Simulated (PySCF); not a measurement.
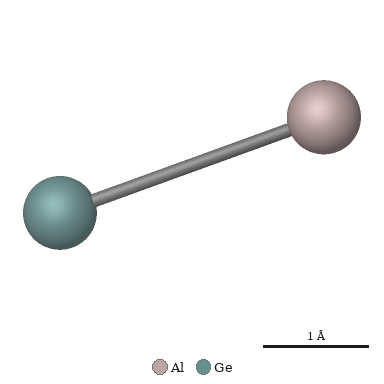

A diatomic species, drawn at its HF/STO-3G (UHF) bond length. State: charge +1, triplet. Singly occupied orbitals: σ↑ π↑. Program: PySCF 2.14.0; non-relativistic.

Give the equilibrium distance, the harmonic wavenumber and the dissociation energy to ground-configuration atoms with HF/STO-3G (UHF).

The species is AlGe⁺.

```json
{"level": "HF/STO-3G (UHF)", "r_e (Å)": "2.703", "ω_e (cm⁻¹)": "259", "D_e (eV)": "1.09"}
```

The run warned: occupation changed along the curve.
